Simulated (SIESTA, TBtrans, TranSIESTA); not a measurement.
# Green-function transport: 3 layers of MgO(001) between W(100) leads (relaxed at zero bias, lead layers held)

Which level of theory is enough for the transmission of 3 layers of MgO(001) between W(100) leads (relaxed at zero bias, lead layers held)? The current runs along the third cell vector; the first and last atoms are layers of the leads.

Method: PBE, numerical atomic orbitals (DZP), PseudoDojo norm-conserving files converted to PSML; other levels are named step by step, in the first sound run; inputs show where later runs differ, in SIESTA 5.4.2, TranSIESTA 5.4.2 and TBtrans 5.4.2.

## 1. Starting point

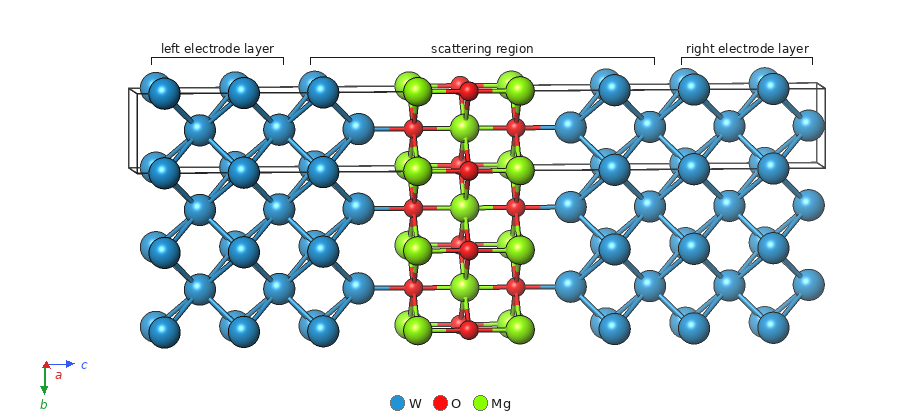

The cell as given, from the side, with the c axis across the page (tungsten blue, oxygen red, magnesium green). 1×3×1 cells are drawn. Some periodic images of atoms are drawn too.

The cell holds 19 atoms: 13 W, 3 O and 3 Mg. Its edges and angles: a = 3.180 Å, b = 3.180 Å, c = 27.580 Å, α = 90.0°, β = 90.0°, γ = 90.0°. Regions: left electrode layer, 4 atoms (4 W); scattering region, 11 atoms (5 W, 3 O and 3 Mg); right electrode layer, 4 atoms (4 W). The structure's axis is c.

## 2. Relaxing the channel

The cell was put together by a script, and a conductance hangs on how the channel binds, so the channel relaxes first, in a cell of fixed length. The input lists the atoms that are held; the electrode layers are among them, since they must match the electrode run.

RELAX.fdf reads:

```
SystemLabel RELAX
NumberOfAtoms 19
NumberOfSpecies 3
%block ChemicalSpeciesLabel
  1 74 W
  2 8 O
  3 12 Mg
%endblock ChemicalSpeciesLabel
LatticeConstant 1.0 Ang
%block LatticeVectors
  3.180000 0.000000 0.000000
  0.000000 3.180000 0.000000
  0.000000 0.000000 27.580000
%endblock LatticeVectors
AtomicCoordinatesFormat Ang
%block AtomicCoordinatesAndAtomicSpecies
  0.000000 0.000000 0.795000 1
  1.590000 1.590000 2.385000 1
  0.000000 0.000000 3.975000 1
  1.590000 1.590000 5.565000 1
  0.000000 0.000000 7.155000 1
  1.590000 1.590000 8.745000 1
  1.590000 1.590000 10.945000 2
  0.000000 0.000000 10.945000 3
  0.000000 0.000000 12.995000 2
  1.590000 1.590000 12.995000 3
  1.590000 1.590000 15.045000 2
  0.000000 0.000000 15.045000 3
  1.590000 1.590000 17.245000 1
  0.000000 0.000000 18.835000 1
  1.590000 1.590000 20.425000 1
  0.000000 0.000000 22.015000 1
  1.590000 1.590000 23.605000 1
  0.000000 0.000000 25.195000 1
  1.590000 1.590000 26.785000 1
%endblock AtomicCoordinatesAndAtomicSpecies
XC.Functional GGA
XC.Authors PBE
PAO.BasisSize DZP
PAO.EnergyShift 0.01 Ry
PAO.SplitNorm 0.15
Mesh.Cutoff 250 Ry
ElectronicTemperature 800 K
Spin non-polarized
MaxSCFIterations 70
SCF.MustConverge true
SCF.DM.Tolerance 0.001
SCF.H.Tolerance 0.01 eV
SCF.Mixer.Method Pulay
SCF.Mixer.Weight 0.05
SCF.Mixer.History 10
WriteMullikenPop 1
%block kgrid.MonkhorstPack
  6 0 0 0.0
  0 6 0 0.0
  0 0 2 0.0
%endblock kgrid.MonkhorstPack
Diag.ParallelOverK true
MD.TypeOfRun Broyden
MD.Steps 16
MD.MaxForceTol 0.08 eV/Ang
MD.MaxDispl 0.15 Ang
Geometry.Must.Converge false
WriteForces true
WriteMDXmol true
%block Geometry.Constraints
  atom [1 -- 4]
  atom [16 -- 19]
%endblock Geometry.Constraints
```

On the command line:

```console
$ OMP_NUM_THREADS=1 mpirun -n 4 siesta RELAX.fdf > relax.out
```

Log:

```text
[set-up: chosen lines alone; mixer, timer, moment and ruler lines and repeats of a warning are left out throughout]
                           *  WELCOME TO SIESTA  *
reinit: Reading from file RELAX.fdf
reinit: System Label: RELAX
Semicore shell(s) with  8 electrons included in the valence for W
Semicore shell(s) with  8 electrons included in the valence for Mg
%block PAO.Basis                 # Define Basis set
# WARNING: This information might be incomplete!
W                     5                    # Species label, number of l-shells
 n=5   0   1                         # n, l, Nzeta
   2.777
   1.000
 n=6   0   2                         # n, l, Nzeta
   6.681      4.937
   1.000      1.000
 n=5   1   1                         # n, l, Nzeta
   3.293
   1.000
 n=6   1   1                         # n, l, Nzeta
   6.681
   1.000
 n=5   2   2                         # n, l, Nzeta
   5.647      3.913
   1.000      1.000
O                     2                    # Species label, number of l-shells
 n=2   0   2                         # n, l, Nzeta
   3.532      2.299
   1.000      1.000
 n=2   1   2 P   1                   # n, l, Nzeta, Polarization, NzetaPol
   4.300      2.782
   1.000      1.000
Mg                    4                    # Species label, number of l-shells
 n=2   0   1                         # n, l, Nzeta
   2.332
   1.000
 n=3   0   2                         # n, l, Nzeta
   7.124      5.248
   1.000      1.000
 n=2   1   1                         # n, l, Nzeta
   2.593
   1.000
 n=3   1   1                         # n, l, Nzeta
   7.124
   1.000
%endblock PAO.Basis
siesta: System type = bulk
initatomlists: Number of atoms, orbitals, and projectors:     19   313   479
redata: Spin configuration                          = none
redata: Mesh Cutoff                                 =   250.0000 Ry
redata: Max. number of SCF Iter                     =       70
Total number of electrons:   230.000000
siesta: k-grid: Number of k-points = 46
  [ 1 -- 4 ]
  [ 16 -- 19 ]
                        Begin Broyden opt. move =      0
Attempting to read DM from file... Failed...
InitMesh: MESH = 32 x 32 x 270 = 276480
InitMesh: Mesh cutoff (required, used) =   250.000   264.875 Ry
[...]
iscf     Eharris(eV)        E_KS(eV)     FreeEng(eV)     dDmax    Ef(eV) dHmax(eV)
   scf:    1   -32917.871877   -32995.514768   -32995.673008  1.197538 -2.277812 33.746479
   scf:    2   -32114.787797   -32746.020753   -32746.181708  0.522595 -2.215871115.472822
   scf:    3   -32928.873622   -33006.879855   -33007.039661  0.482486 -2.388991 21.757808
   scf:    4   -33019.488845   -33013.940160   -33014.091183  0.050313 -2.504764 12.399457
   scf:    5   -33021.306423   -33018.761739   -33018.909503  0.082942 -2.669435  6.189664
   scf:    6   -33019.920263   -33019.755796   -33019.906198  0.085397 -2.743758  8.099795
   scf:    7   -33021.409830   -33020.982217   -33021.132684  0.078231 -2.818444  6.224295
   scf:    8   -33021.670454   -33021.851499   -33022.002031  0.075901 -2.906043  2.384233
   scf:    9   -33021.977011   -33021.925997   -33022.075936  0.006538 -2.921012  1.362653
   scf:   10   -33021.987740   -33021.964527   -33022.114257  0.009328 -2.937501  0.938460
   scf:   11   -33022.013036   -33021.996522   -33022.146420  0.015493 -2.962416  0.858419
   scf:   12   -33022.023373   -33022.016931   -33022.166918  0.014514 -2.984961  0.260176
[... 107 or more further cycles, with the geometry moves between them ...]
   scf:    2    28619.330303   -12520.439532   -12520.669595  2.812469 -1.720664**********
   scf:    3   -33128.114838   -33022.155863   -33022.318272  2.809980 -3.108753  2.807698
   scf:    4   -33022.230989   -33022.242823   -33022.405085  0.008892 -3.108939  1.847606
   scf:    5   -33022.292523   -33022.273313   -33022.435249  0.003208 -3.109284  1.250961
   scf:    6   -33022.287420   -33022.280740   -33022.442622  0.000670 -3.109124  1.034273
   scf:    7   -33022.290900   -33022.286108   -33022.447974  0.000628 -3.108721  0.881452
   scf:    8   -33022.303445   -33022.297696   -33022.459674  0.002204 -3.104170  0.294083
   scf:    9   -33022.299413   -33022.298851   -33022.460883  0.000768 -3.102543  0.093158
mix: Pulay -- inversion failed, > SVD [rank/size] 3 / 8
   scf:   10   -33022.299032   -33022.298952   -33022.460966  0.000118 -3.102461  0.061755
   scf:   11   -33022.299019   -33022.298992   -33022.461003  0.000125 -3.102351  0.049151
   scf:   12   -33022.299046   -33022.299023   -33022.461026  0.000424 -3.101738  0.031183
   scf:   13   -33022.299037   -33022.299039   -33022.461043  0.000125 -3.101472  0.001955
SCF Convergence by DM+H criterion
max |DM_out - DM_in|         :     0.0001248594
max |H_out - H_in|      (eV) :     0.0019547784
SCF cycle converged after 13 iterations
[...]
siesta: E_KS(eV) =           -33022.2990
[...]
Max    0.055213    constrained
[...]
outcoor: Relaxed atomic coordinates (Ang):
[...]
siesta: Final energy (eV):
siesta:  Band Struct. =   -7343.963545
siesta:       Kinetic =   10831.534152
siesta:       Hartree =    6160.336942
siesta:         Edftu =       0.000000
siesta:       Eso     =       0.000000
siesta:    Ext. field =       0.000000
siesta:         Exch. =   -6393.346259
siesta:         Corr. =    -452.723475
siesta:     Bulk bias =       0.000000
siesta:   Exch.-corr. =   -6846.069734
siesta:  Ion-electron =  -25243.335596
siesta:       Ion-ion =  -17924.764803
siesta:       Ekinion =       0.000000
siesta: D3 dispersion =       0.000000
siesta:         Total =  -33022.299039
siesta:         Fermi =      -3.101472
siesta: Atomic forces (eV/Ang):
siesta:      1   -0.000000    0.000000    0.138448
siesta:      2    0.000000   -0.000000   -0.136997
siesta:      3    0.000000    0.000000    0.468461
siesta:      4    0.000000   -0.000000    0.039073
siesta:      5   -0.000000    0.000000   -0.036722
siesta:      6    0.000000   -0.000000   -0.014404
siesta:      7    0.000000    0.000000   -0.055213
siesta:      8   -0.000000   -0.000000   -0.039587
siesta:      9   -0.000000    0.000000   -0.034450
siesta:     10    0.000002    0.000000   -0.000541
siesta:     11    0.000000    0.000000   -0.016869
siesta:     12    0.000001   -0.000000   -0.002875
siesta:     13   -0.000000    0.000000    0.017742
siesta:     14    0.000000    0.000000    0.003026
siesta:     15    0.000000   -0.000000    0.004484
siesta:     16   -0.000000    0.000000   -0.486289
siesta:     17   -0.000000    0.000000    0.075235
siesta:     18   -0.000000    0.000000   -0.077894
siesta:     19    0.000000   -0.000000   -0.030404
siesta: ----------------------------------------
siesta:    Tot    0.000002    0.000001   -0.185777
[...]
WARNING: BASIS_ENTHALPY and BASIS_HARRIS_ENTHALPY files are deprecated. They will be removed in future releases.
[...]
Mulliken Atomic Populations:
Atom #   charge [q] valence [e]  Species
     1    -0.006222   14.006222  W
     2     0.002161   13.997839  W
     3    -0.018479   14.018479  W
     4     0.017308   13.982692  W
     5    -0.019712   14.019712  W
     6     0.166709   13.833291  W
     7    -0.705608    6.705608  O
     8     0.538015    9.461985  Mg
     9    -0.763617    6.763617  O
    10     0.806140    9.193860  Mg
    11    -0.702068    6.702068  O
    12     0.539971    9.460029  Mg
    13     0.170200   13.829800  W
    14    -0.020623   14.020623  W
    15     0.015610   13.984390  W
    16    -0.014808   14.014808  W
    17    -0.000573   14.000573  W
    18    -0.005008   14.005008  W
    19     0.000605   13.999395  W
--------------------
 Total     0.000000
[...]
Job completed
Job completed
```

The job ended after 4.5 min (4 MPI ranks of Arm Neoverse V2, shared host; peak memory 1 GiB).

Relaxation path:

| step | energy less that of the first step (eV) |
| --- | --- |
| 1 | 0.0000 |
| 2 | -0.1593 |
| 3 | -0.2352 |
| 4 | -0.2563 |
| 5 | -0.2666 |
| 6 | -0.2761 |
| 7 | -0.2762 |

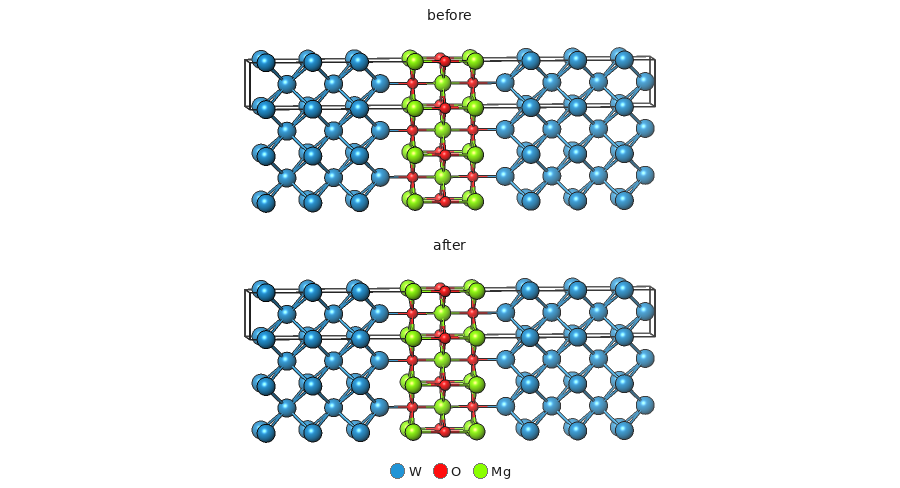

The structure before and after the relaxation, drawn at the same scale.

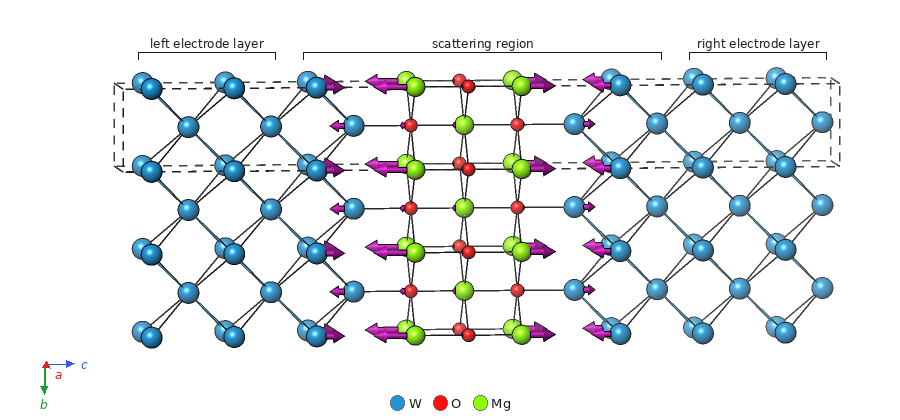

Displacements in the relaxation, exaggerated; the longest in the cell stands for 0.12 Å. 1×3×1 cells are drawn. Some periodic images of atoms are drawn too.

The atoms that moved most (Å):

| atom | dx | dy | dz | length |
| --- | --- | --- | --- | --- |
| Mg8 | 0.000 | 0.000 | -0.121 | 0.121 |
| Mg12 | 0.000 | 0.000 | 0.094 | 0.094 |
| W14 | 0.000 | 0.000 | -0.073 | 0.073 |
| W5 | 0.000 | 0.000 | 0.070 | 0.070 |
| W6 | 0.000 | 0.000 | -0.055 | 0.055 |
| W13 | 0.000 | 0.000 | 0.044 | 0.044 |
| O7 | 0.000 | 0.000 | -0.021 | 0.021 |
| Mg10 | 0.000 | 0.000 | -0.014 | 0.014 |

The relaxed structure:

```xyz
19
Lattice="3.1800 0.0000 0.0000 0.0000 3.1800 0.0000 0.0000 0.0000 27.5800" Properties=species:S:1:pos:R:3 pbc="T T T"
W     0.0000    0.0000    0.7950
W     1.5900    1.5900    2.3850
W     0.0000    0.0000    3.9750
W     1.5900    1.5900    5.5650
W     0.0000    0.0000    7.2255
W     1.5900    1.5900    8.6897
O     1.5900    1.5900   10.9235
Mg    0.0000    0.0000   10.8239
O     0.0000    0.0000   12.9871
Mg    1.5900    1.5900   12.9808
O     1.5900    1.5900   15.0527
Mg    0.0000    0.0000   15.1391
W     1.5900    1.5900   17.2891
W     0.0000    0.0000   18.7617
W     1.5900    1.5900   20.4196
W     0.0000    0.0000   22.0150
W     1.5900    1.5900   23.6050
W     0.0000    0.0000   25.1950
W     1.5900    1.5900   26.7850
```

This step gave:

```
free energy                            : -33022.4610 eV
Fermi energy                           : -3.101 eV
orbitals                               : 313
largest force component on a free atom : 0.05521 eV/Å
geometry steps                         : 8
```

The path lists 7 of the run's 8 geometries; the energy of the last one is missing from the table. From the first geometry to the last the energy changes by -0.277 eV.

## 3. One principal layer of the lead

This step: PBE, numerical atomic orbitals (DZP), PseudoDojo norm-conserving files converted to PSML; periodic bulk run (SIESTA 5.4.2).

System of this step: principal layer of the lead. It takes space group Im-3m (No. 229, cubic). The conventional cell has a = 3.180 Å, b = 3.180 Å, c = 3.180 Å, α = 90.00°, β = 90.00°, γ = 90.00°. Nearest to W lie 8 W at 2.75 Å.

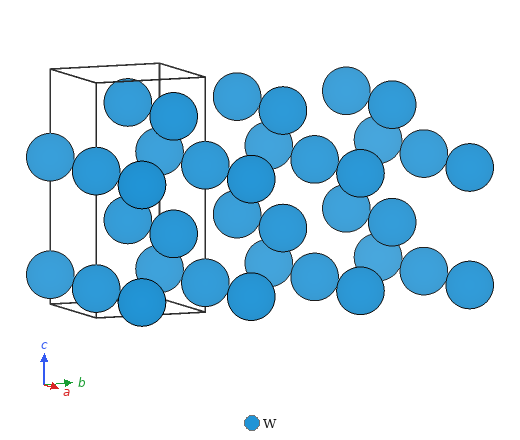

The cell of this step (tungsten blue). 2×3×1 cells are drawn. Some periodic images of atoms are drawn too.

First the electrode alone: a periodic run of one principal layer, saved for the self-energies. Its Fermi level is the reference for all that follows.

ELEC.fdf reads:

```
SystemLabel ELEC
NumberOfAtoms 4
NumberOfSpecies 3
%block ChemicalSpeciesLabel
  1 74 W
  2 8 O
  3 12 Mg
%endblock ChemicalSpeciesLabel
LatticeConstant 1.0 Ang
%block LatticeVectors
  3.180000 0.000000 0.000000
  0.000000 3.180000 0.000000
  0.000000 0.000000 6.360000
%endblock LatticeVectors
AtomicCoordinatesFormat Ang
%block AtomicCoordinatesAndAtomicSpecies
  0.000000 0.000000 0.795000 1
  1.590000 1.590000 2.385000 1
  0.000000 0.000000 3.975000 1
  1.590000 1.590000 5.565000 1
%endblock AtomicCoordinatesAndAtomicSpecies
XC.Functional GGA
XC.Authors PBE
PAO.BasisSize DZP
PAO.EnergyShift 0.01 Ry
PAO.SplitNorm 0.15
Mesh.Cutoff 300 Ry
ElectronicTemperature 300 K
Spin non-polarized
MaxSCFIterations 200
SCF.MustConverge true
SCF.DM.Tolerance 0.0001
SCF.H.Tolerance 0.001 eV
SCF.Mixer.Method Pulay
SCF.Mixer.Weight 0.05
SCF.Mixer.History 10
WriteMullikenPop 1
%block kgrid.MonkhorstPack
  8 0 0 0.0
  0 8 0 0.0
  0 0 16 0.0
%endblock kgrid.MonkhorstPack
Diag.ParallelOverK true
TS.HS.Save true
TS.DE.Save true
```

On the command line:

```console
$ OMP_NUM_THREADS=1 mpirun -n 4 siesta ELEC.fdf > dzp.lead.out
```

Log:

```text
[set-up: chosen lines alone; mixer, timer, moment and ruler lines and repeats of a warning are left out throughout]
                           *  WELCOME TO SIESTA  *
reinit: Reading from file ELEC.fdf
reinit: System Label: ELEC
Semicore shell(s) with  8 electrons included in the valence for W
Semicore shell(s) with  8 electrons included in the valence for Mg
%block PAO.Basis                 # Define Basis set
# WARNING: This information might be incomplete!
W                     5                    # Species label, number of l-shells
 n=5   0   1                         # n, l, Nzeta
   2.777
   1.000
 n=6   0   2                         # n, l, Nzeta
   6.681      4.937
   1.000      1.000
 n=5   1   1                         # n, l, Nzeta
   3.293
   1.000
 n=6   1   1                         # n, l, Nzeta
   6.681
   1.000
 n=5   2   2                         # n, l, Nzeta
   5.647      3.913
   1.000      1.000
O                     2                    # Species label, number of l-shells
 n=2   0   2                         # n, l, Nzeta
   3.532      2.299
   1.000      1.000
 n=2   1   2 P   1                   # n, l, Nzeta, Polarization, NzetaPol
   4.300      2.782
   1.000      1.000
Mg                    4                    # Species label, number of l-shells
 n=2   0   1                         # n, l, Nzeta
   2.332
   1.000
 n=3   0   2                         # n, l, Nzeta
   7.124      5.248
   1.000      1.000
 n=2   1   1                         # n, l, Nzeta
   2.593
   1.000
 n=3   1   1                         # n, l, Nzeta
   7.124
   1.000
%endblock PAO.Basis
siesta: System type = bulk
initatomlists: Number of atoms, orbitals, and projectors:      4    76   128
redata: Spin configuration                          = none
redata: Mesh Cutoff                                 =   300.0000 Ry
redata: Max. number of SCF Iter                     =      200
Total number of electrons:    56.000000
siesta: k-grid: Number of k-points = 552
Attempting to read DM from file... Failed...
InitMesh: MESH = 36 x 36 x 72 = 93312
InitMesh: Mesh cutoff (required, used) =   300.000   354.203 Ry
[...]
iscf     Eharris(eV)        E_KS(eV)     FreeEng(eV)     dDmax    Ef(eV) dHmax(eV)
   scf:    1    -8237.980318    -8250.429054    -8250.434503  1.042018 -1.916821  5.310573
   scf:    2    -8251.131238    -8250.782731    -8250.788325  0.024526 -1.990809  4.900711
   scf:    3    -8254.076432    -8252.821178    -8252.827722  0.252686 -2.903565  0.051881
   scf:    4    -8252.821133    -8252.821765    -8252.828299  0.008638 -2.871505  0.130220
   scf:    5    -8252.823413    -8252.822672    -8252.829188  0.009992 -2.898932  0.016207
   scf:    6    -8252.822678    -8252.822675    -8252.829191  0.000231 -2.899549  0.014236
   scf:    7    -8252.822702    -8252.822692    -8252.829206  0.000664 -2.903744  0.000433
mix: Pulay -- inversion failed, > SVD [rank/size] 3 / 6
   scf:    8    -8252.822692    -8252.822692    -8252.829206  0.000024 -2.903667  0.000176
SCF Convergence by DM+H criterion
max |DM_out - DM_in|         :     0.0000240705
max |H_out - H_in|      (eV) :     0.0001758609
SCF cycle converged after 8 iterations
[...]
siesta: E_KS(eV) =            -8252.8227
[...]
Max    0.000000    constrained
[...]
siesta: Final energy (eV):
siesta:  Band Struct. =   -1764.155990
siesta:       Kinetic =    2203.807089
siesta:       Hartree =     878.227386
siesta:         Edftu =       0.000000
siesta:       Eso     =       0.000000
siesta:    Ext. field =       0.000000
siesta:         Exch. =   -1679.857785
siesta:         Corr. =    -122.058382
siesta:     Bulk bias =       0.000000
siesta:   Exch.-corr. =   -1801.916167
siesta:  Ion-electron =   -4484.755586
siesta:       Ion-ion =   -5048.185414
siesta:       Ekinion =       0.000000
siesta: D3 dispersion =       0.000000
siesta:         Total =   -8252.822692
siesta:         Fermi =      -2.903667
[...]
WARNING: BASIS_ENTHALPY and BASIS_HARRIS_ENTHALPY files are deprecated. They will be removed in future releases.
[...]
Mulliken Atomic Populations:
Atom #   charge [q] valence [e]  Species
     1    -0.000000   14.000000  W
     2    -0.000000   14.000000  W
     3     0.000000   14.000000  W
     4     0.000000   14.000000  W
--------------------
 Total     0.000000
[...]
Job completed
Job completed
```

It took 11 s on 4 MPI ranks; peak memory 0.76 GiB.

This step gave:

```
free energy                                    : -8252.8292 eV
Fermi energy                                   : -2.904 eV
orbitals                                       : 76
largest coupling past the next principal layer : 0 eV
```

SIESTA lists orbital radii in bohr. The longest on the lead's atoms, 6.68 bohr, is 3.54 Å, so two such orbitals overlap up to 7.07 Å; the nearest atoms of layers two apart are 8.26 Å apart. The projectors of the pseudopotentials let the Hamiltonian reach a little farther than the overlap.

A principal layer may touch only the next one. The stored Hamiltonian has no element past the next layer.

(Continued in part 2 of 4.)

[Logs are printed without paths, hosts, clocks, repeated set-up lines and the standing remarks that a program may print on its own settings, such as how far it seeks lower states.]

[Hosts, paths, dates, database ids (printed as entryN), source tags and the programs' standing remarks are cut or masked in the printed files.]

[The hand estimate by Mott's formula is printed only where it lies within 25 % of the full integral.]
